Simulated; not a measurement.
# Simulated STM of Fe monolayer on Mg(0001), started antiferromagnetic

What would an STM show on Fe monolayer on Mg(0001), started antiferromagnetic at several biases?

Method: plane-wave DFT, PBE, built-in PAW, in the first sound run; inputs show where later runs differ.

In doubt: warnings of the run leave room for a lower electronic state, so energies may not be the lowest and differences between runs may mislead.

## 1. The structure

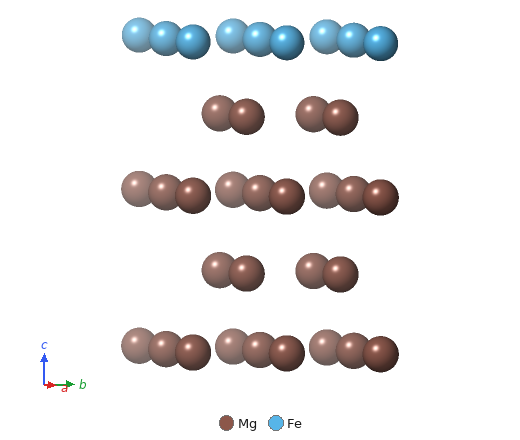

The starting structure, seen from the side, with the c axis up (magnesium brown, iron blue). 1×2×1 cells are drawn. Some periodic images of atoms are drawn too.

The cell holds 10 atoms: 8 Mg and 2 Fe. Cell: a = 6.420 Å, b = 3.210 Å, c = 27.326 Å, α = 90.0°, β = 90.0°, γ = 60.0°. Vacuum lies along c.

Coordinates:

```cif
data_structure
_symmetry_space_group_name_H-M 'P 1'
_symmetry_Int_Tables_number 1
_cell_length_a 6.4200
_cell_length_b 3.2100
_cell_length_c 27.3263
_cell_angle_alpha 90.000
_cell_angle_beta 90.000
_cell_angle_gamma 60.000
_cell_volume 487.70
loop_
_atom_site_label
_atom_site_type_symbol
_atom_site_fract_x
_atom_site_fract_y
_atom_site_fract_z
_atom_site_occupancy
Mg1 Mg 0.00000 0.00000 0.31106 1
Mg2 Mg 0.50000 0.00000 0.31106 1
Mg3 Mg 0.33333 0.66667 0.40644 1
Mg4 Mg 0.83333 0.66667 0.40644 1
Mg5 Mg 0.00000 0.00000 0.50183 1
Mg6 Mg 0.50000 0.00000 0.50183 1
Mg7 Mg 0.33333 0.66667 0.59721 1
Mg8 Mg 0.83333 0.66667 0.59721 1
Fe9 Fe 0.00000 0.00000 0.68894 1
Fe10 Fe 0.50000 0.00000 0.68894 1
```

## 2. Relaxation

The structure is relaxed first, because levels and dipoles at a surface follow the positions of the outer atoms.

Contents of input.yaml:

```yaml
crystal:
  lattice:
    - [6.42, 0.0, 0.0]
    - [1.605, 2.7799415461, 0.0]
    - [0.0, 0.0, 27.3262558298]
  atoms:
    - { symbol: Mg, position: [0.0, 0.0, 0.3110561525] }
    - { symbol: Mg, position: [0.5, 0.0, 0.3110561525] }
    - { symbol: Mg, position: [0.33333333, 0.66666667, 0.4064413387] }
    - { symbol: Mg, position: [0.83333333, 0.66666667, 0.4064413387] }
    - { symbol: Mg, position: [0.0, 0.0, 0.5018265248] }
    - { symbol: Mg, position: [0.5, 0.0, 0.5018265248] }
    - { symbol: Mg, position: [0.33333333, 0.66666667, 0.597211711] }
    - { symbol: Mg, position: [0.83333333, 0.66666667, 0.597211711] }
    - { symbol: Fe, position: [0.0, 0.0, 0.6889438475], spin: 3.0 }
    - { symbol: Fe, position: [0.5, 0.0, 0.6889438475], spin: -3.0 }
magnetization:
  spin_polarized: true
kpoints:
  mp_grid: { grid: [5, 10, 1] }
hamiltonian:
  xc: pbe
scf:
  occupations: { method: fermi_dirac, width: 0.1 }
  convergence: { dr2_threshold: 1.0e-08 }
efield:
  axis: 3
  dipole_correction: true
  ramp_position: 0.97
  ramp_width: 0.06
relax:
  f_tol: 0.015
  max_steps: 90
  constraints: [{ sites: [0, 1, 2, 3] }]
output:
  write_potential: true
  write_density: true
  volumetric_format: npy
```

Launch:

```console
$ dft run input.yaml --threads 4 --pin off --max-ram 6144MiB --backend cpu --events-out ev --progress --plain --runs-dir out
```

Numbers of over 12 decimals in the logs are rounded to 6 here.

The program printed:

```text
Engine: dft, x86_64-unknown-linux-gnu
Pseudopotentials: kind: paw
Pseudopotential: Mg, paw, valence charge 10, recommended cutoff 420 eV (normal), Mg.paw
Pseudopotential: Fe, paw, valence charge 16, recommended cutoff 420 eV (normal), Fe.paw
Functional definition: PBE
  parameter kappa = 0.804
  parameter beta = 0.066725
  exchange = pbe_x(kappa = kappa, mu = beta*pi^2/3)
  correlation = pbe_c(beta = beta)
Crystal: 10 atoms, lattice volume = 487.698 Å³
Basis set: ecut = 420 eV, 9587 PW (Γ), exchange–correlation on 90×48×384 points (8 copies of the dense FFT grid, shifted against one another)
Bands: 71, of which v1, the nominal top of the filled ones, is band 56 counted from 1 (55 counted from 0)
Symmetry: 2 space group operations
k-points: 18 of 50 (time reversal used)
Non-local potential: Mg, projectors of the file, l = 0: 3, l = 1: 2, l = 2: 1
Non-local potential: Fe, projectors of the file, l = 0: 3, l = 1: 2, l = 2: 3, l = 3: 1
PAW form: soft (Blöchl's): semilocal exchange-correlation on the pseudo side does not see the compensation charge
PAW one-centre angular grid: Mg, 110 points (default); XC on 64 Gauss nodes
PAW one-centre angular grid: Fe, 590 points (default); XC on 64 Gauss nodes
Initial density: superposition of atomic densities (neutral atoms: chi_scale 0, normalization atom)
Starting moments: Σ|m| = 6 μB on 2 of 10 sites
Initial wavefunctions: pseudopotential atomic-orbital guess
Functional: x = pbe(κ = 0.804, μ = 0.219515), c = pbe(β = 0.066725)
SCF iter   1: F=—  HF=-24345.250307 eV  |F-HF|=—  |Δ(HF+E_count)|=         —  Δρ=1.33e-2 (↑1.33e-2 ↓1.33e-2)  dr2=1.95e1  dr2_m=2.34e-1  M=-0.000 μB ∫|m|=6.472 μB  β_m=0.30  ethr=3.10e-3  p=0.000 e·Å  D=4.69e-6 V/Å  ΔV_dip=-0.00 eV  dr2_dipole=1.09e1  V_vac-E_F(+/−)=5.04/5.04 eV  ⟨swp⟩=11.4  Hψ=12583  notcnv=0  defer=38
Mixer restart at iter 1: flushing history
efield: sawtooth ramp at fractional position 0.9700 (set: `efield.ramp_position`, or a place that a band, a saddle search or an elastic batch's reference lends), width 0.0600; the density the first Hamiltonian is built on has a dipole p = 0.000 e·Å; the dipole correction subtracts the counter field D = 4.69e-6 V/Å, which shifts the + side's vacuum level by -0.00 eV against the − side's; the planar-averaged density in the ramp window peaks in size at 1.2e-5 e/Å³
preconditioner: auto → LDOS  [metal: Δε(μ)=0.030 eV  Ē_g=4.415 eV  σ=0.100 eV  W_gap=0.07  n_scr=62 (ndim 8)  ℏωp=9.5 eV  f_vac=0.477  D(μ)=12.10/eV (n_scr^D=62)]
spin=Collinear: LDOS preconditioning applied to the charge; magnetization (m = ρ↑ − ρ↓) channel mixes plain (no charge-response kernel on spin).
SCF iter   2: F=—  HF=-24345.630656 eV  |F-HF|=—  |Δ(HF+E_count)|=   3.80e-1  Δρ=8.44e-3 (↑8.44e-3 ↓8.44e-3)  dr2=7.52e0  dr2_m=1.76e-1  M=-0.000 μB ∫|m|=6.670 μB  β_m=0.55  ethr=3.10e-3  p=-0.025 e·Å  D=-9.20e-3 V/Å  ΔV_dip=0.25 eV  dr2_dipole=4.33e0  V_vac-E_F(+/−)=4.87/4.61 eV  ⟨swp⟩=2.4  Hψ=3466  notcnv=0  defer=34
density mixer auto → msr1: a metal under ldos (density of states about μ 1.84 of a free-electron gas's, 62 screened modes)
SCF iter   3: F=—  HF=-24346.088290 eV  |F-HF|=—  |Δ(HF+E_count)|=   4.58e-1  Δρ=3.70e-3 (↑3.70e-3 ↓3.69e-3)  dr2=3.39e-1  dr2_m=4.79e-2  M=-0.001 μB ∫|m|=7.032 μB  β_m=0.66  ethr=3.10e-3  p=-0.075 e·Å  D=-2.80e-2 V/Å  ΔV_dip=0.77 eV  dr2_dipole=1.62e-1  V_vac-E_F(+/−)=4.48/3.71 eV  ⟨swp⟩=3.5  Hψ=3409  notcnv=0  defer=36
SCF iter   4: F=—  HF=-24346.151321 eV  |F-HF|=—  |Δ(HF+E_count)|=   6.30e-2  Δρ=2.82e-3 (↑2.82e-3 ↓2.82e-3)  dr2=1.39e-1  dr2_m=9.70e-3  M=-0.000 μB ∫|m|=7.105 μB  β_m=0.68  ethr=3.02e-4  p=-0.056 e·Å  D=-2.09e-2 V/Å  ΔV_dip=0.57 eV  dr2_dipole=2.92e-2  V_vac-E_F(+/−)=4.33/3.75 eV  ⟨swp⟩=2.4  Hψ=3915  notcnv=0  defer=28
SCF iter   5: F=—  HF=-24346.159766 eV  |F-HF|=—  |Δ(HF+E_count)|=         —  Δρ=1.17e-3 (↑1.17e-3 ↓1.17e-3)  dr2=9.69e-3  dr2_m=3.27e-3  M=-0.000 μB ∫|m|=7.103 μB  β_m=0.68  ethr=1.24e-4  p=-0.041 e·Å  D=-1.52e-2 V/Å  ΔV_dip=0.41 eV  dr2_dipole=2.41e-3  V_vac-E_F(+/−)=4.21/3.79 eV  ⟨swp⟩=2.0  Hψ=3539  notcnv=0  defer=28
SCF iter   6: F=—  HF=-24346.165086 eV  |F-HF|=—  |Δ(HF+E_count)|=   5.32e-3  Δρ=9.48e-4 (↑9.48e-4 ↓9.47e-4)  dr2=2.32e-3  dr2_m=2.16e-3  M=-0.000 μB ∫|m|=7.110 μB  β_m=0.53  ethr=8.65e-6  p=-0.041 e·Å  D=-1.53e-2 V/Å  ΔV_dip=0.42 eV  dr2_dipole=1.25e-4  V_vac-E_F(+/−)=4.17/3.75 eV  ⟨swp⟩=1.9  Hψ=3340  notcnv=0  defer=28
SCF iter   7: F=—  HF=-24346.171200 eV  |F-HF|=—  |Δ(HF+E_count)|=   6.11e-3  Δρ=6.62e-4 (↑6.62e-4 ↓6.62e-4)  dr2=9.17e-4  dr2_m=1.08e-3  M=-0.000 μB ∫|m|=7.110 μB  β_m=0.40  ethr=2.07e-6  p=-0.040 e·Å  D=-1.50e-2 V/Å  ΔV_dip=0.41 eV  dr2_dipole=1.24e-4  V_vac-E_F(+/−)=4.15/3.74 eV  ⟨swp⟩=2.0  Hψ=4765  notcnv=0  defer=28
SCF iter   8: F=—  HF=-24346.175020 eV  |F-HF|=—  |Δ(HF+E_count)|=   3.82e-3  Δρ=3.70e-4 (↑3.70e-4 ↓3.69e-4)  dr2=2.28e-4  dr2_m=3.62e-4  M=0.000 μB ∫|m|=7.100 μB  β_m=0.85  ethr=8.19e-7  p=-0.039 e·Å  D=-1.46e-2 V/Å  ΔV_dip=0.40 eV  dr2_dipole=6.94e-7  V_vac-E_F(+/−)=4.15/3.75 eV  ⟨swp⟩=2.0  Hψ=4814  notcnv=0  defer=28
SCF iter   9: F=—  HF=-24346.176489 eV  |F-HF|=—  |Δ(HF+E_count)|=   1.47e-3  Δρ=1.40e-4 (↑1.40e-4 ↓1.40e-4)  dr2=2.62e-4  dr2_m=3.07e-5  M=-0.000 μB ∫|m|=7.084 μB  β_m=0.93  ethr=2.03e-7  p=-0.041 e·Å  D=-1.51e-2 V/Å  ΔV_dip=0.41 eV  dr2_dipole=3.10e-5  V_vac-E_F(+/−)=4.16/3.74 eV  ⟨swp⟩=3.0  Hψ=5141  notcnv=0  defer=28
SCF iter  10: F=—  HF=-24346.176547 eV  |F-HF|=—  |Δ(HF+E_count)|=   5.78e-5  Δρ=1.19e-4 (↑1.19e-4 ↓1.18e-4)  dr2=6.14e-5  dr2_m=2.84e-5  M=0.000 μB ∫|m|=7.081 μB  β_m=0.93  ethr=2.03e-7  p=-0.041 e·Å  D=-1.52e-2 V/Å  ΔV_dip=0.42 eV  dr2_dipole=7.99e-6  V_vac-E_F(+/−)=4.16/3.74 eV  ⟨swp⟩=2.0  Hψ=4723  notcnv=0  defer=28
SCF iter  11: F=—  HF=-24346.176655 eV  |F-HF|=—  |Δ(HF+E_count)|=   1.08e-4  Δρ=6.42e-5 (↑6.42e-5 ↓6.40e-5)  dr2=3.13e-5  dr2_m=8.43e-6  M=-0.000 μB ∫|m|=7.079 μB  β_m=0.97  ethr=5.48e-8  p=-0.041 e·Å  D=-1.53e-2 V/Å  ΔV_dip=0.42 eV  dr2_dipole=4.34e-6  V_vac-E_F(+/−)=4.16/3.74 eV  ⟨swp⟩=2.0  Hψ=4742  notcnv=0  defer=28
SCF iter  12: F=—  HF=-24346.176693 eV  |F-HF|=—  |Δ(HF+E_count)|=   3.81e-5  Δρ=5.46e-5 (↑5.27e-5 ↓5.46e-5)  dr2=1.47e-5  dr2_m=6.17e-6  M=0.000 μB ∫|m|=7.081 μB  β_m=0.98  ethr=2.79e-8  p=-0.041 e·Å  D=-1.51e-2 V/Å  ΔV_dip=0.41 eV  dr2_dipole=2.21e-6  V_vac-E_F(+/−)=4.15/3.74 eV  ⟨swp⟩=2.0  Hψ=4701  notcnv=0  defer=28
[...]
SCF iter   8: F=—  HF=-24346.552354 eV  |F-HF|=—  |Δ(HF+E_count)|=   3.20e-7  Δρ=3.76e-6 (↑3.76e-6 ↓3.73e-6)  dr2=7.62e-8  dr2_m=3.12e-8  M=-0.000 μB ∫|m|=6.814 μB  β_m=0.96  ethr=9.13e-11  p=-0.033 e·Å  D=-1.23e-2 V/Å  ΔV_dip=0.34 eV  dr2_dipole=3.01e-10  V_vac-E_F(+/−)=4.08/3.75 eV  ⟨swp⟩=2.9  Hψ=4831  notcnv=0  defer=32
SCF iter   9: F=—  HF=-24346.552354 eV  |F-HF|=—  |Δ(HF+E_count)|=   1.31e-7  Δρ=2.50e-6 (↑2.47e-6 ↓2.50e-6)  dr2=3.68e-8  dr2_m=1.47e-8  M=-0.000 μB ∫|m|=6.814 μB  β_m=0.98  ethr=6.80e-11  p=-0.033 e·Å  D=-1.23e-2 V/Å  ΔV_dip=0.34 eV  dr2_dipole=6.50e-9  V_vac-E_F(+/−)=4.08/3.75 eV  ⟨swp⟩=2.0  Hψ=4659  notcnv=0  defer=32
SCF iter  10: F=—  HF=-24346.552355 eV  |F-HF|=—  |Δ(HF+E_count)|=   1.33e-7  Δρ=2.07e-6 (↑1.86e-6 ↓2.07e-6)  dr2=2.41e-8  dr2_m=6.49e-9  M=-0.000 μB ∫|m|=6.814 μB  β_m=0.99  ethr=3.29e-11  p=-0.033 e·Å  D=-1.23e-2 V/Å  ΔV_dip=0.34 eV  dr2_dipole=1.75e-11  V_vac-E_F(+/−)=4.08/3.75 eV  ⟨swp⟩=2.7  Hψ=4762  notcnv=0  defer=32
SCF iter  11: F=—  HF=-24346.552355 eV  |F-HF|=—  |Δ(HF+E_count)|=   3.51e-8  Δρ=1.26e-6 (↑1.26e-6 ↓9.45e-7)  dr2=5.14e-9  dr2_m=3.42e-9  M=-0.000 μB ∫|m|=6.814 μB  β_m=1.00  ethr=2.15e-11  p=-0.033 e·Å  D=-1.23e-2 V/Å  ΔV_dip=0.34 eV  dr2_dipole=1.07e-9  V_vac-E_F(+/−)=4.08/3.75 eV  ⟨swp⟩=2.2  Hψ=4746  notcnv=0  defer=32
SCF iter  12: F=—  HF=-24346.552355 eV  |F-HF|=—  |Δ(HF+E_count)|=   1.14e-8  Δρ=7.58e-7 (↑6.31e-7 ↓7.58e-7)  dr2=3.85e-9  dr2_m=5.86e-10  M=-0.000 μB ∫|m|=6.814 μB  β_m=0.99  ethr=4.59e-12  p=-0.033 e·Å  D=-1.23e-2 V/Å  ΔV_dip=0.34 eV  dr2_dipole=2.74e-10  V_vac-E_F(+/−)=4.08/3.75 eV  ⟨swp⟩=2.6  Hψ=4779  notcnv=0  defer=32
SCF iter  13: F=—  HF=-24346.552355 eV  |F-HF|=—  |Δ(HF+E_count)|=   3.64e-9  Δρ=3.66e-7 (↑3.08e-7 ↓3.66e-7)  dr2=2.45e-9  dr2_m=1.10e-10  M=-0.000 μB ∫|m|=6.814 μB  β_m=0.91  ethr=3.44e-12  p=-0.033 e·Å  D=-1.23e-2 V/Å  ΔV_dip=0.34 eV  dr2_dipole=8.98e-10  V_vac-E_F(+/−)=4.08/3.75 eV  ⟨swp⟩=2.0  Hψ=4729  notcnv=0  defer=32
SCF iter  14: F=-24346.552355 eV  HF=-24346.552355 eV  |F-HF|=1.65e-9  |Δ(HF+E_count)|=  6.66e-10  Δρ=3.66e-7 (↑3.36e-7 ↓3.66e-7)  dr2=1.78e-9  dr2_m=1.90e-10  M=0.000 μB ∫|m|=6.814 μB  ethr=2.19e-12  p=-0.033 e·Å  D=-1.23e-2 V/Å  ΔV_dip=0.34 eV  dr2_dipole=8.65e-11  V_vac-E_F(+/−)=4.08/3.75 eV  ⟨swp⟩=5.6  Hψ=13575  notcnv=0
SCF 5 converged in 14 iterations: F = -24346.552355 eV  dr2 = 1.78e-9
relax step   5: F+E_penalty+E_count = -24346.55235459 eV  Δ(F+E_penalty+E_count) = -3.227e-4 eV  max|allowed force component| = 1.882e-3 eV/Å  Δτ_max = 0.0154 Å  (14 SCF iters, accepted)
NSCF: frozen V_eff on 18 k-points
the band table was solved once a step of the walk had ended and its energy, with any forces and stress, was formed, with the checks that follow a solve (12190 applications of the Hamiltonian). They found nothing against the state; the energy, forces and stress were not computed again (output.eigenvalues in the input reference)
WARN: The output density's exchange-correlation potential varies sharply where the density is thin. Do not read a vacuum level from v_tot or v_xc, or from such a field of the output density. On a cell that repeats whose density bears no net charge and no dipole along the vacuum's axis use v_es (v_loc + v_h of the components); under efield.dipole_correction with no amplitude use v_es + v_field, which holds any externa [...]
WARN: an SCF from ferromagnetic starting moments (0.00, 0.00, 0.00, 0.00, 0.00, 0.00, 0.00, 0.00, -3.03, -3.03 Bohr magnetons, atom by atom) was not made, by what the run has read of turns of its moments that order reads lower: the deck asks for what bars it, or types moments that do (magnetization.spin_polarized, in the input reference, names some of the keys), or the run goes by scf.lower_state_search: light, the default, which as a rule tries one only behind a close that has lost an order of both signs, or on which an open d or half-filled 4f shell of a PAW file has lost a moment that was set nearer to Hund's than to what is left; [rest of the remark cut]
SCF converged after 14 iterations
Magnetization: 0.0000 μB (56.0000 up, 56.0000 down)
Absolute magnetization: 6.8152 μB (∫|ρ↑−ρ↓|, with the PAW one-centre terms)
Spin contamination: 3.0270 ħ² per cell (⟨S²⟩ above its minimum at these occupations)
Per-site moments (μB) at R_I (Å): [(0.00268678, 1.319268), (-0.0026868, 1.319268), (-0.00119395, 1.319268), (0.00119391, 1.319268), (0.00508864, 1.324125), (-0.00508867, 1.324125), (0.020840, 1.141304), (-0.020840, 1.141304), (3.042543, 1.141304), (-3.042529, 1.141304)]
Free energy (F): -24346.552355 eV
Harris-Foulkes:  -24346.552355 eV  (|F-HF|=1.65e-9)
Internal energy: -24346.259133 eV  (E = F + TS)
E sigma→0 (E₀):  -24346.405744 eV
Entropy (-TS):   -0.293222 eV (-29.322 meV/atom)
Fermi energy:    0.830937 eV
Dipole field:    D = -0.012278 V/Å  (p = -0.033092 e·Å, saw-weighted, corrected)
Work function:   Φ+ = 4.0815 eV   Φ− = 3.7460 eV
Levels:          The Fermi level and band energies are counted from a zero that moves with the ramp; work functions are not
--- Per-component energies (eV) ---
  E_band       = -4234.751924
  E_kinetic    = 1280.499572
  E_local      = -102286.207010  (includes V_loc(G=0)·N_el)
  E_nonlocal   = 1222.698418
  E_hartree    = 48485.929080
  E_xc         = -451.446048
  E_vxc        = -580.940933  (∫ρ·V_xc dr)
  E_paw        = -5084.376489  (= ΣΔE_a)
  E_vpaw       = -843.342463  (= ΣTr[D̂ρ^β])
  E_aug_tail   = 0.001614  (compensation charges beyond the density's cutoff)
  E_efield     = 0.000203  (sawtooth field / dipole correction)
  E_vefield    = 0.680161  (∫n·V_field dr)
  E_ewald      = 32486.641526
  E_smearing   = -0.293222  (= −TS)
  E_closure    = 0.000000  (closes the sum)
  Σ components = -24346.552355   (vs F -24346.552355, Δ=0.00e0)
--- Forces (eV/Å), atoms counted from 1 ---
  atom   1  Mg     0.00032638    -0.00018843    -0.05510155
  atom   2  Mg     0.00032621    -0.00018834    -0.05510153
  atom   3  Mg    -0.00034424     0.00019875     0.05648932
  atom   4  Mg    -0.00034445     0.00019887     0.05648907
  atom   5  Mg     0.00009484    -0.00005476    -0.00037893
  atom   6  Mg     0.00009484    -0.00005476    -0.00037961
  atom   7  Mg    -0.00050609     0.00029219     0.00087943
  atom   8  Mg    -0.00052347     0.00030222     0.00087233
  atom   9  Fe     0.00044004    -0.00025406    -0.00187351
  atom  10  Fe     0.00043792    -0.00025283    -0.00188155
  max |Σ_I F_I| component: 1.35e-5 eV/Å
--- Band table (eV; the first three rows and the last of 36) ---
  k-point 0 ↑: bands = [... 52 lower, -0.5467, -0.3686, 0.1522, 0.2283, 0.4143, 0.8064, 1.1392, 1.4975, ... 11 higher]
  k-point 1 ↑: bands = [... 52 lower, -0.3129, 0.0003, 0.2371, 0.3813, 0.6456, 1.0080, 1.2187, 1.3230, ... 11 higher]
  k-point 2 ↑: bands = [... 52 lower, -0.4089, 0.3959, 0.5376, 0.7218, 0.9099, 1.1817, 1.4670, 1.7355, ... 11 higher]
  k-point 17 ↓: bands = [... 52 lower, -1.3869, -0.1152, -0.0248, 0.5444, 0.7300, 1.0566, 1.3852, 1.6153, ... 11 higher]
--- Relaxed structure (5 steps of the walk, 5 accepted, 0 SCFs on fresh bases) ---
  F+E_penalty+E_count = -24346.55235459 eV   max|allowed force component| = 1.882e-3 eV/Å
  atoms:
    - { symbol: Mg, position: [0.0, 0.0, 0.311056] }
    - { symbol: Mg, position: [0.5, 0.0, 0.311056] }
    - { symbol: Mg, position: [0.33333333, 0.666667, 0.406441] }
    - { symbol: Mg, position: [0.83333333, 0.666667, 0.406441] }
    - { symbol: Mg, position: [0.000353457, -0.000353457, 0.503319] }
    - { symbol: Mg, position: [0.500353, -0.00035349, 0.503319] }
    - { symbol: Mg, position: [0.332787, 0.667213, 0.600024] }
    - { symbol: Mg, position: [0.832787, 0.667213, 0.600025] }
    - { symbol: Fe, position: [-0.00143808, 0.00143808, 0.675286] }
    - { symbol: Fe, position: [0.498562, 0.00143835, 0.675286] }
```

The job ended after 3 min (4 threads of Intel Xeon Platinum 8488C (Sapphire Rapids), shared host; peak memory 1.7 GiB).

Step by step:

| step | energy less that of the first step (eV) | largest force component (eV/Å) |
| --- | --- | --- |
| 1 | 0.0000 | 0.6760 |
| 2 | -0.3172 | 0.3443 |
| 3 | -0.3584 | 0.2421 |
| 4 | -0.3752 | 0.0276 |
| 5 | -0.3755 | 0.0019 |

The run keeps the 2 symmetry operations that it works with, so distortions that break them were not tested.

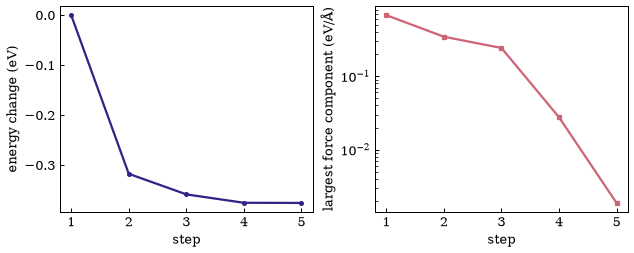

Energy and largest force along the relaxation.

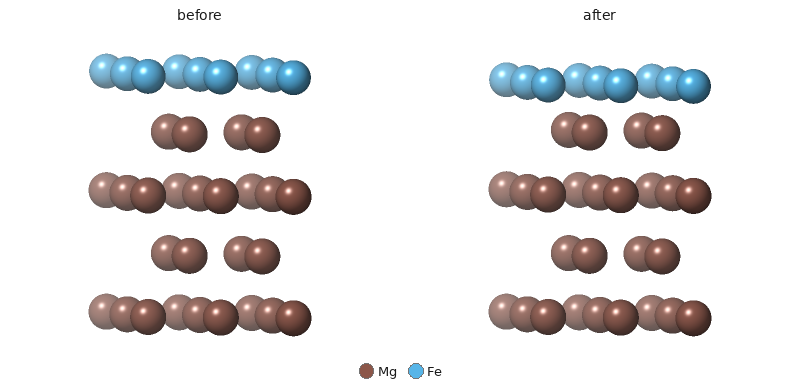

Before and after, at one scale.

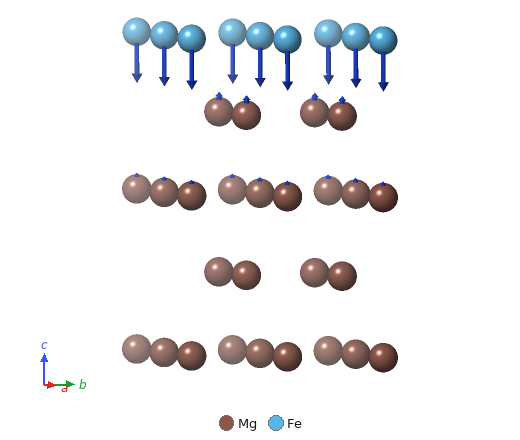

Displacements in the relaxation, exaggerated; the longest in the cell stands for 0.37 Å. 1×2×1 cells are drawn. Some periodic images of atoms are drawn too.

The atoms that moved most (Å):

| atom | dx | dy | dz | length |
| --- | --- | --- | --- | --- |
| Fe9 | -0.007 | 0.004 | -0.373 | 0.373 |
| Fe10 | -0.007 | 0.004 | -0.373 | 0.373 |
| Mg8 | -0.003 | 0.002 | 0.077 | 0.077 |
| Mg7 | -0.003 | 0.002 | 0.077 | 0.077 |
| Mg6 | 0.002 | -0.001 | 0.041 | 0.041 |
| Mg5 | 0.002 | -0.001 | 0.041 | 0.041 |

Numbers from this step:

* energy at zero smearing: -24346.4057 eV
* work function, upper face: 4.082 eV
* work function, lower face: 3.746 eV
* dipole along the normal: -0.03309 e·Å
* step between the vacuum levels: 0.3355 eV

Site moment by atom:

| atom | site moment (μB) |
| --- | --- |
| Mg1 | 0.00 |
| Mg2 | 0.00 |
| Mg3 | 0.00 |
| Mg4 | 0.00 |
| Mg5 | 0.01 |
| Mg6 | -0.01 |
| Mg7 | 0.02 |
| Mg8 | -0.02 |
| Fe9 | 3.04 |
| Fe10 | -3.04 |

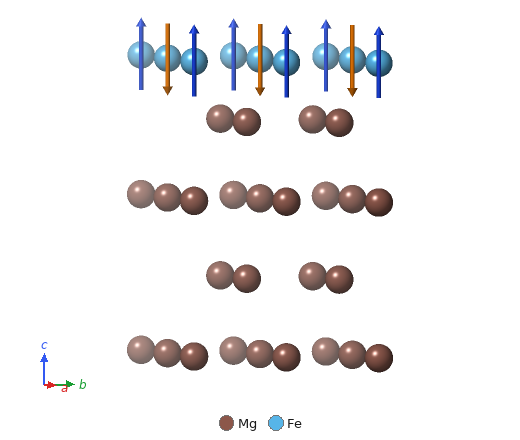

Site moment as arrows, the longest 3.04 μB. Up and down stand for the sign. Arrows give size and sign along the axis of quantisation, drawn up and down the page. The two directions have two colours. 1×2×1 cells are drawn. Some periodic images of atoms are drawn too.

The relaxation took 5 steps and lowered the energy by 0.38 eV; the largest force on the free atoms ends at 0.0019 eV/Å.

The work function of the upper face is 4.08 eV.

(Continued in part 2 of 3.)

[Logs are printed without paths, hosts, clocks, repeated set-up lines and the standing remarks that a program may print on its own settings, such as how far it seeks lower states.]

[Hosts, paths, dates, database ids (printed as entryN), source tags and the programs' standing remarks are cut or masked in the printed files.]
